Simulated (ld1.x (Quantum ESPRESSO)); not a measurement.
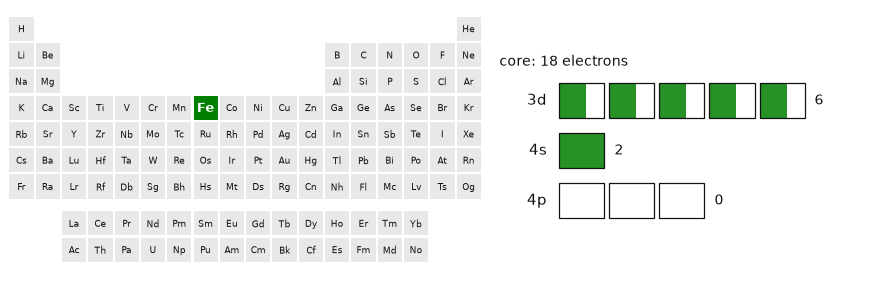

Fig. 1: Left, the place of iron in the periodic table; right, the valence shells of the reference configuration: a box for each of the 2l + 1 orbitals, shaded by the share of the shell that is filled, with the electron count at the right.

# Pseudopotential generation: Fe (part 1 of 2)

- system: iron (Fe, Z = 26), core [Ar], reference valence 3d6 4s2 4p0, valence charge 8.
- method: PAW potential, PBE, fully relativistic, made with ld1.x (Quantum ESPRESSO) 7.5

## Input file
```
 &input
   title='Fe', zed=26., rel=2, dft='PBE', iswitch=3,
   config='[Ar] 3d6 4s2 4p0', rel_dist='average',
   nld=5, rlderiv=3.55, eminld=-3.0, emaxld=5.0, deld=0.02
 /
 &inputp
   pseudotype=3, lpaw=.true., tm=.true., lloc=-1, rcloc=1.25,
   nlcc=.true., new_core_ps=.true.,
   which_augfun='PSQ', rmatch_augfun_nc=.true.,
   file_pseudopw='Fe.UPF', file_wfcaegen='ae.wfc', file_wfcncgen='nc.wfc', file_beta='beta', file_chi='chi', file_wfcusgen='us.wfc'
 /
6
4S  1  0   2.00   0.00  1.80  2.35  0.0
4S  1  0   0.00  -0.05  1.80  2.35  0.0
4P  2  1   0.00   0.00  2.65  3.25  0.0
4P  2  1   0.00   1.35  2.65  3.25  0.0
3D  3  2   6.00   0.00  1.35  1.65  0.0
3D  3  2   0.00   0.40  1.35  1.65  0.0
 &test
   configts(1)='3d6 4s2 4p0'
 /
```

## Input of the test run
```
 &input
   title='Fe', zed=26., rel=2, dft='PBE', iswitch=2,
   config='[Ar] 3d6 4s2 4p0', rel_dist='average'
 /
 &test
   file_pseudo='Fe.UPF', nconf=8,
   configts(1)='3d6 4s2 4p0',
   configts(2)='3d6 4s1 4p0',
   configts(3)='3d6 4s0 4p0',
   configts(4)='3d5 4s0 4p0',
   configts(5)='3d7 4s1 4p0',
   configts(6)='3d6.5 4s1.5 4p0',
   configts(7)='3d4 4s0 4p0',
   configts(8)='3d7 4s0 4p0'
 /
```

Hardware: 1 CPU thread, shared host.

Run as:
```bash
ld1.x < Fe.in > Fe.out
```

## Output
```
     Program LD1 v.7.5
     --------------------------- All-electron run ----------------------------

     Fe
     dirac relativistic calculation

     atomic number is 26.00
     dft =PBE   lsd =0 sic =0 latt =0  beta=0.20 tr2=1.0E-14
     Exchange-correlation= PBE
                           (   1   4   3   4   0   0   0)
     mesh =1191 r(mesh) = 101.18024 a.u. xmin = -7.00 dx = 0.01250
     1 Ry =  13.60569312 eV, c = 137.03599908

     n l j   nl                  e(Ry)          e(Ha)          e(eV)
     Spin orbit split results
     1 0 0.5 1S 1( 2.00)      -514.3002      -257.1501     -6997.4102
     2 0 0.5 2S 1( 2.00)       -60.2314       -30.1157      -819.4895
     2 1 0.5 2P 1( 2.00)       -51.9329       -25.9664      -706.5824
     2 1 1.5 2P 1( 4.00)       -51.0155       -25.5078      -694.1015
     3 0 0.5 3S 1( 2.00)        -6.9086        -3.4543       -93.9960
     3 1 0.5 3P 1( 2.00)        -4.4880        -2.2440       -61.0623
     3 1 1.5 3P 1( 4.00)        -4.3747        -2.1873       -59.5202
     3 2 1.5 3D 1( 2.40)        -0.5583        -0.2792        -7.5964
     3 2 2.5 3D 1( 3.60)        -0.5471        -0.2736        -7.4443
     4 0 0.5 4S 1( 2.00)        -0.3889        -0.1945        -5.2913
     4 1 0.5 4P 1( 0.00)        -0.0996        -0.0498        -1.3545
     4 1 1.5 4P 1( 0.00)        -0.0964        -0.0482        -1.3112
     Averaged results
     1 0     1S 1( 2.00)      -514.3002      -257.1501     -6997.4102
     2 0     2S 1( 2.00)       -60.2314       -30.1157      -819.4895
     2 1     2P 1( 6.00)       -51.3213       -25.6606      -698.2618
     3 0     3S 1( 2.00)        -6.9086        -3.4543       -93.9960
     3 1     3P 1( 6.00)        -4.4124        -2.2062       -60.0342
     3 2     3D 1( 6.00)        -0.5516        -0.2758        -7.5052
     4 0     4S 1( 2.00)        -0.3889        -0.1945        -5.2913
     4 1     4P 1( 0.00)        -0.0974        -0.0487        -1.3256

     final scf error:  9.2E-15 reached in  32 iterations

     Etot =   -2544.954159 Ry,   -1272.477080 Ha,  -34625.865304 eV

     Ekin =    2580.331492 Ry,    1290.165746 Ha,   35107.198431 eV
     Encl =   -6090.775582 Ry,   -3045.387791 Ha,  -82869.223452 eV
     Eh   =    1076.654073 Ry,     538.327037 Ha,   14648.624919 eV
     Exc  =    -111.164142 Ry,     -55.582071 Ha,   -1512.465202 eV

     normalization and overlap integrals

     s(1S/1S) =  1.000000  <r> =   0.0585  <r2> =    0.0046  r(max) =   0.0385
     s(2S/2S) =  1.000000  <r> =   0.2667  <r2> =    0.0841  r(max) =   0.2213
     s(2P/2P) =  1.000000  <r> =   0.2334  <r2> =    0.0671  r(max) =   0.1790
     s(2P/2P) =  1.000000  <r> =   0.2365  <r2> =    0.0687  r(max) =   0.1812
     s(3S/3S) =  1.000000  <r> =   0.8105  <r2> =    0.7587  r(max) =   0.6990
     s(3P/3P) =  1.000000  <r> =   0.8514  <r2> =    0.8557  r(max) =   0.7078
     s(3P/3P) =  1.000000  <r> =   0.8608  <r2> =    0.8748  r(max) =   0.7167
     s(3D/3D) =  1.000000  <r> =   1.1367  <r2> =    1.7508  r(max) =   0.7078
     s(3D/3D) =  1.000000  <r> =   1.1438  <r2> =    1.7747  r(max) =   0.7167
     s(4S/4S) =  1.000000  <r> =   2.9887  <r2> =   10.4180  r(max) =   2.4095
     s(4P/4P) =  1.000000  <r> =   4.4334  <r2> =   23.7479  r(max) =   3.2933
     s(4P/4P) =  1.000000  <r> =   4.4908  <r2> =   24.3650  r(max) =   3.3348

     ------------------------ End of All-electron run ------------------------

     --------------------- Generating PAW atomic setup --------------------

      Generating local potential from pseudized AE potential:
      Matching radius rcloc =   1.2500

      Local pseudo, rcloc= 1.242 Estimated cut-off energy=    16.11 Ry

      Computing core charge for nlcc:

       r > 0.88 : true rho core
      Core charge pseudized with two Bessel functions
      Integrated core pseudo-charge :  10.19

     Fully relativistic calculation: |psi|^2

     Wfc 4S LC norm =  0.99996974 SC norm =  0.00002916 missing  0.00000110
     Speed at rcutus      0.485 a.u.,  v/c =  0.003538,  (v/c)^2 =  0.00001252

     Wfc 4P LC norm =  0.99998640 SC norm =  0.00001353 missing  0.00000007
     Speed at rcutus      0.322 a.u.,  v/c =  0.002353,  (v/c)^2 =  0.00000554

     Wfc 4P LC norm =  0.99998674 SC norm =  0.00001101 missing  0.00000225
     Speed at rcutus      0.321 a.u.,  v/c =  0.002344,  (v/c)^2 =  0.00000549

     Wfc 3D LC norm =  0.99981123 SC norm =  0.00018876 missing  0.00000001
     Speed at rcutus      0.692 a.u.,  v/c =  0.005046,  (v/c)^2 =  0.00002546

     Wfc 3D LC norm =  0.99981278 SC norm =  0.00018709 missing  0.00000012
     Speed at rcutus      0.696 a.u.,  v/c =  0.005082,  (v/c)^2 =  0.00002583
      Wfc-us  4S rcutus= 2.380  Estimated cut-off energy=     7.81 Ry
      Wfc-us  4S rcutus= 2.380  Estimated cut-off energy=     8.34 Ry
      Wfc-us  4P rcutus= 3.212  Estimated cut-off energy=     7.23 Ry
      Wfc-us  4P rcutus= 3.212  Estimated cut-off energy=     7.22 Ry
      Wfc-us  4P rcutus= 3.212  Estimated cut-off energy=    12.78 Ry
      Wfc-us  4P rcutus= 3.212  Estimated cut-off energy=    12.64 Ry
      Wfc-us  3D rcutus= 1.635  Estimated cut-off energy=    43.53 Ry
      Wfc-us  3D rcutus= 1.635  Estimated cut-off energy=    43.51 Ry
      Wfc-us  3D rcutus= 1.635  Estimated cut-off energy=    63.15 Ry
      Wfc-us  3D rcutus= 1.635  Estimated cut-off energy=    62.49 Ry

     Required augmentation: PSQ   radius:    3.250000

     Q pseudized with Bessel functions
     Expected ecutrho=     234.5895 due to l1=  2   l2=  2

     Estimated PAW energy = -141.120674 Ryd

     The PAW screened D coefficients
     0.94750     0.87321     0.00000     0.00000     0.00000     0.00000
     0.00000     0.00000     0.00000     0.00000
     0.87321     0.80519     0.00000     0.00000     0.00000     0.00000
     0.00000     0.00000     0.00000     0.00000
     0.00000     0.00000     0.18715     0.00000     0.30393     0.00000
     0.00000     0.00000     0.00000     0.00000
     0.00000     0.00000     0.00000     0.18129     0.00000     0.29651
     0.00000     0.00000     0.00000     0.00000
     0.00000     0.00000     0.30393     0.00000     0.52110     0.00000
     0.00000     0.00000     0.00000     0.00000
     0.00000     0.00000     0.00000     0.29651     0.00000     0.51373
     0.00000     0.00000     0.00000     0.00000
     0.00000     0.00000     0.00000     0.00000     0.00000     0.00000
    -1.17571     0.00000    -0.61497     0.00000
     0.00000     0.00000     0.00000     0.00000     0.00000     0.00000
     0.00000    -1.16372     0.00000    -0.60864
     0.00000     0.00000     0.00000     0.00000     0.00000     0.00000
    -0.61497     0.00000    -0.35362     0.00000
     0.00000     0.00000     0.00000     0.00000     0.00000     0.00000
     0.00000    -0.60864     0.00000    -0.34405

     The PAW descreened D coefficients (US)
     0.65910     0.58576     0.00000     0.00000     0.00000     0.00000
     0.00000     0.00000     0.00000     0.00000
     0.58576     0.52038     0.00000     0.00000     0.00000     0.00000
     0.00000     0.00000     0.00000     0.00000
     0.00000     0.00000     0.08146     0.00000     0.04802     0.00000
     0.00000     0.00000     0.00000     0.00000
     0.00000     0.00000     0.00000     0.08381     0.00000     0.05086
     0.00000     0.00000     0.00000     0.00000
     0.00000     0.00000     0.04802     0.00000    -0.08773     0.00000
     0.00000     0.00000     0.00000     0.00000
     0.00000     0.00000     0.00000     0.05086     0.00000    -0.07975
     0.00000     0.00000     0.00000     0.00000
     0.00000     0.00000     0.00000     0.00000     0.00000     0.00000
     5.01128     0.00000     3.34102     0.00000
     0.00000     0.00000     0.00000     0.00000     0.00000     0.00000
     0.00000     4.96324     0.00000     3.32974
     0.00000     0.00000     0.00000     0.00000     0.00000     0.00000
     3.34102     0.00000     2.14855     0.00000
     0.00000     0.00000     0.00000     0.00000     0.00000     0.00000
     0.00000     3.32974     0.00000     2.16041

     ------------------- End of pseudopotential generation -------------------

     --------------------------- All-electron run ----------------------------

     Fe
     dirac relativistic calculation

     atomic number is 26.00
     dft = SLA  PW   PBX  PBC   lsd =0 sic =0 latt =0  beta=0.20 tr2=1.0E-14
     Exchange-correlation=  SLA  PW   PBX  PBC
                           (   1   4   3   4   0   0   0)
     mesh =1191 r(mesh) = 101.18024 a.u. xmin = -7.00 dx = 0.01250
     1 Ry =  13.60569312 eV, c = 137.03599908

     n l j   nl                  e(Ry)          e(Ha)          e(eV)
     Spin orbit split results
     1 0 0.5 1S 1( 2.00)      -514.3002      -257.1501     -6997.4102
     2 0 0.5 2S 1( 2.00)       -60.2314       -30.1157      -819.4895
     2 1 0.5 2P 1( 2.00)       -51.9329       -25.9664      -706.5824
     2 1 1.5 2P 1( 4.00)       -51.0155       -25.5078      -694.1015
     3 0 0.5 3S 1( 2.00)        -6.9086        -3.4543       -93.9960
     3 1 0.5 3P 1( 2.00)        -4.4880        -2.2440       -61.0623
     3 1 1.5 3P 1( 4.00)        -4.3747        -2.1873       -59.5202
     3 2 1.5 3D 1( 2.40)        -0.5583        -0.2792        -7.5964
     3 2 2.5 3D 1( 3.60)        -0.5471        -0.2736        -7.4443
     4 0 0.5 4S 1( 2.00)        -0.3889        -0.1945        -5.2913
     4 1 0.5 4P 1( 0.00)        -0.0996        -0.0498        -1.3545
     4 1 1.5 4P 1( 0.00)        -0.0964        -0.0482        -1.3112
     Averaged results
     1 0     1S 1( 2.00)      -514.3002      -257.1501     -6997.4102
     2 0     2S 1( 2.00)       -60.2314       -30.1157      -819.4895
     2 1     2P 1( 6.00)       -51.3213       -25.6606      -698.2618
     3 0     3S 1( 2.00)        -6.9086        -3.4543       -93.9960
     3 1     3P 1( 6.00)        -4.4124        -2.2062       -60.0342
     3 2     3D 1( 6.00)        -0.5516        -0.2758        -7.5052
     4 0     4S 1( 2.00)        -0.3889        -0.1945        -5.2913
     4 1     4P 1( 0.00)        -0.0974        -0.0487        -1.3256

     final scf error:  9.2E-15 reached in  32 iterations

     Etot =   -2544.954159 Ry,   -1272.477080 Ha,  -34625.865304 eV

     Ekin =    2580.331492 Ry,    1290.165746 Ha,   35107.198431 eV
     Encl =   -6090.775582 Ry,   -3045.387791 Ha,  -82869.223452 eV
     Eh   =    1076.654073 Ry,     538.327037 Ha,   14648.624919 eV
     Exc  =    -111.164142 Ry,     -55.582071 Ha,   -1512.465202 eV

     normalization and overlap integrals

     s(1S/1S) =  1.000000  <r> =   0.0585  <r2> =    0.0046  r(max) =   0.0385
     s(2S/2S) =  1.000000  <r> =   0.2667  <r2> =    0.0841  r(max) =   0.2213
     s(2P/2P) =  1.000000  <r> =   0.2334  <r2> =    0.0671  r(max) =   0.1790
     s(2P/2P) =  1.000000  <r> =   0.2365  <r2> =    0.0687  r(max) =   0.1812
     s(3S/3S) =  1.000000  <r> =   0.8105  <r2> =    0.7587  r(max) =   0.6990
     s(3P/3P) =  1.000000  <r> =   0.8514  <r2> =    0.8557  r(max) =   0.7078
     s(3P/3P) =  1.000000  <r> =   0.8608  <r2> =    0.8748  r(max) =   0.7167
     s(3D/3D) =  1.000000  <r> =   1.1367  <r2> =    1.7508  r(max) =   0.7078
     s(3D/3D) =  1.000000  <r> =   1.1438  <r2> =    1.7747  r(max) =   0.7167
     s(4S/4S) =  1.000000  <r> =   2.9887  <r2> =   10.4180  r(max) =   2.4095
     s(4P/4P) =  1.000000  <r> =   4.4334  <r2> =   23.7479  r(max) =   3.2933
     s(4P/4P) =  1.000000  <r> =   4.4908  <r2> =   24.3650  r(max) =   3.3348

     ------------------------ End of All-electron run ------------------------

     Computing logarithmic derivative in   3.57217
     Computing logarithmic derivative in   3.57217
     Computing the partial wave expansion
     R is outside the sphere for l=    0 j= 0.50
     R is outside the sphere for l=    0 j= 0.50
     R is outside the sphere for l=    1 j= 0.50
     R is outside the sphere for l=    1 j= 0.50
     R is outside the sphere for l=    1 j= 1.50
     R is outside the sphere for l=    1 j= 1.50
     R is outside the sphere for l=    2 j= 1.50
     R is outside the sphere for l=    2 j= 1.50
     R is outside the sphere for l=    2 j= 2.50
     R is outside the sphere for l=    2 j= 2.50

     ---------------------- Testing the pseudopotential ----------------------

     Fe
     dirac relativistic calculation

     atomic number is 26.00   valence charge is  8.00
     dft = SLA  PW   PBX  PBC   lsd =0 sic =0 latt =0  beta=0.20 tr2=1.0E-14
     mesh =1191 r(mesh) = 101.18024 xmin = -7.00 dx = 0.01250

     n l  j  nl             e AE (Ry)       e PS (Ry)    De AE-PS (Ry)
     3 2 1.5 3D   1( 2.40)       -0.55832       -0.55833        0.00000
     3 2 2.5 3D   1( 3.60)       -0.54715       -0.54715        0.00001
     1 0 0.5 4S   1( 2.00)       -0.38890       -0.38890        0.00000
     2 1 0.5 4P   1( 0.00)       -0.09956       -0.09956       -0.00000
     2 1 1.5 4P   1( 0.00)       -0.09637       -0.09637        0.00000

     eps = 3.3E-16  iter =  4

     Etot =   -2544.954159 Ry,   -1272.477080 Ha,  -34625.865304 eV
     Etotps =  -141.120684 Ry,     -70.560342 Ha,   -1920.044719 eV

     Ekin =      89.364390 Ry,      44.682195 Ha,    1215.864460 eV
     Encl =    -159.632075 Ry,     -79.816037 Ha,   -2171.905023 eV
     Ehrt =      40.311139 Ry,      20.155569 Ha,     548.460983 eV
     Ecxc =    -111.164137 Ry,     -55.582069 Ha,   -1512.465139 eV
     (Ecc =     -19.982953 Ry,      -9.991476 Ha,    -271.881921 eV)

     ---------------------- End of pseudopotential test ----------------------
```

## Output of the test run (extracts)
```
     ---------------------- Testing the pseudopotential ----------------------

     Fe
     dirac relativistic calculation

     atomic number is 26.00   valence charge is  8.00
     dft =SLA  PW   PBX  PBC   lsd =0 sic =0 latt =0  beta=0.20 tr2=1.0E-14
     mesh =1191 r(mesh) = 101.18024 xmin = -7.00 dx = 0.01250

     n l  j  nl             e AE (Ry)       e PS (Ry)    De AE-PS (Ry)
     3 2 1.5 3D   1( 2.40)       -0.55832       -0.55833        0.00000
     3 2 2.5 3D   1( 3.60)       -0.54715       -0.54715        0.00001
     1 0 0.5 4S   1( 2.00)       -0.38890       -0.38890        0.00000
     2 1 0.5 4P   1( 0.00)       -0.09956       -0.09956       -0.00000
     2 1 1.5 4P   1( 0.00)       -0.09637       -0.09637        0.00000

     eps = 3.3E-16  iter =  4

     Etot =   -2544.954159 Ry,   -1272.477080 Ha,  -34625.865304 eV
     Etotps =  -141.120684 Ry,     -70.560342 Ha,   -1920.044719 eV

     Ekin =      89.364390 Ry,      44.682195 Ha,    1215.864460 eV
     Encl =    -159.632075 Ry,     -79.816037 Ha,   -2171.905023 eV
     Ehrt =      40.311139 Ry,      20.155569 Ha,     548.460983 eV
     Ecxc =    -111.164137 Ry,     -55.582069 Ha,   -1512.465139 eV
     (Ecc =     -19.982953 Ry,      -9.991476 Ha,    -271.881921 eV)

     ---------------------- End of pseudopotential test ----------------------

     ---------------------- Testing the pseudopotential ----------------------

     Fe
     dirac relativistic calculation

     atomic number is 26.00   valence charge is  8.00
     dft =SLA  PW   PBX  PBC   lsd =0 sic =0 latt =0  beta=0.20 tr2=1.0E-14
     mesh =1191 r(mesh) = 101.18024 xmin = -7.00 dx = 0.01250

     n l  j  nl             e AE (Ry)       e PS (Ry)    De AE-PS (Ry)
     3 2 1.5 3D   1( 2.40)       -1.17952       -1.17837       -0.00114
     3 2 2.5 3D   1( 3.60)       -1.16818       -1.16705       -0.00112
     1 0 0.5 4S   1( 1.00)       -0.90604       -0.90632        0.00028
     2 1 0.5 4P   1( 0.00)       -0.54335       -0.54356        0.00021
     2 1 1.5 4P   1( 0.00)       -0.53740       -0.53760        0.00020

     eps = 5.1E-17  iter =  9

     Etot =   -2544.312588 Ry,   -1272.156294 Ha,  -34617.136286 eV
     Etotps =  -140.478986 Ry,     -70.239493 Ha,   -1911.313969 eV
     dEtot_ae =       0.641571 Ry
     dEtot_ps =       0.641698 Ry,   Delta E=      -0.000127 Ry

     Ekin =      88.949784 Ry,      44.474892 Ha,    1210.223465 eV
     Encl =    -154.325984 Ry,     -77.162992 Ha,   -2099.711980 eV
     Ehrt =      35.697840 Ry,      17.848920 Ha,     485.693851 eV
     Ecxc =    -110.800625 Ry,     -55.400313 Ha,   -1507.519305 eV
     (Ecc =     -19.982953 Ry,      -9.991476 Ha,    -271.881921 eV)

     ---------------------- End of pseudopotential test ----------------------

     ---------------------- Testing the pseudopotential ----------------------

     Fe
     dirac relativistic calculation

     atomic number is 26.00   valence charge is  8.00
     dft =SLA  PW   PBX  PBC   lsd =0 sic =0 latt =0  beta=0.20 tr2=1.0E-14
     mesh =1191 r(mesh) = 101.18024 xmin = -7.00 dx = 0.01250

     n l  j  nl             e AE (Ry)       e PS (Ry)    De AE-PS (Ry)
     3 2 1.5 3D   1( 2.40)       -1.89708       -1.89598       -0.00110
     3 2 2.5 3D   1( 3.60)       -1.88549       -1.88442       -0.00107
     1 0 0.5 4S   1( 0.00)       -1.48450       -1.48523        0.00074
     2 1 0.5 4P   1( 0.00)       -1.05673       -1.05737        0.00064
     2 1 1.5 4P   1( 0.00)       -1.04790       -1.04853        0.00064

     eps = 1.6E-15  iter = 15

     Etot =   -2543.121674 Ry,   -1271.560837 Ha,  -34600.933068 eV
     Etotps =  -139.287584 Ry,     -69.643792 Ha,   -1895.104121 eV
     dEtot_ae =       1.832486 Ry
     dEtot_ps =       1.833100 Ry,   Delta E=      -0.000615 Ry

     Ekin =      87.858417 Ry,      43.929208 Ha,    1195.374657 eV
     Encl =    -147.734718 Ry,     -73.867359 Ha,   -2010.033235 eV
     Ehrt =      30.997399 Ry,      15.498699 Ha,     421.741097 eV
     Ecxc =    -110.408682 Ry,     -55.204341 Ha,   -1502.186639 eV
     (Ecc =     -19.982953 Ry,      -9.991476 Ha,    -271.881921 eV)

     ---------------------- End of pseudopotential test ----------------------

     ---------------------- Testing the pseudopotential ----------------------

     Fe
     dirac relativistic calculation

     atomic number is 26.00   valence charge is  8.00
     dft =SLA  PW   PBX  PBC   lsd =0 sic =0 latt =0  beta=0.20 tr2=1.0E-14
     mesh =1191 r(mesh) = 101.18024 xmin = -7.00 dx = 0.01250

     n l  j  nl             e AE (Ry)       e PS (Ry)    De AE-PS (Ry)
     3 2 1.5 3D   1( 2.00)       -3.18395       -3.23508        0.05112  !
     3 2 2.5 3D   1( 3.00)       -3.17088       -3.22176        0.05088  !
     1 0 0.5 4S   1( 0.00)       -2.30035       -2.30847        0.00812  !
     2 1 0.5 4P   1( 0.00)       -1.78255       -1.79870        0.01614  !
     2 1 1.5 4P   1( 0.00)       -1.76932       -1.78629        0.01698  !

     eps = 1.1E-15  iter = 13

     Etot =   -2540.606354 Ry,   -1270.303177 Ha,  -34566.710398 eV
     Etotps =  -136.751707 Ry,     -68.375853 Ha,   -1860.601755 eV
     dEtot_ae =       4.347805 Ry
     dEtot_ps =       4.368977 Ry,   Delta E=      -0.021172 Ry

     Ekin =      81.757287 Ry,      40.878643 Ha,    1112.364554 eV
     Encl =    -132.952134 Ry,     -66.476067 Ha,   -1808.905932 eV
     Ehrt =      23.477138 Ry,      11.738569 Ha,     319.422735 eV
     Ecxc =    -109.033998 Ry,     -54.516999 Ha,   -1483.483111 eV
     (Ecc =     -19.982953 Ry,      -9.991476 Ha,    -271.881921 eV)

     ---------------------- End of pseudopotential test ----------------------
```

(Continued in part 2.) Outcome of the run: generated.

Cost: the calculation behind this needed 3 s of wall time on one thread (processor not recorded).
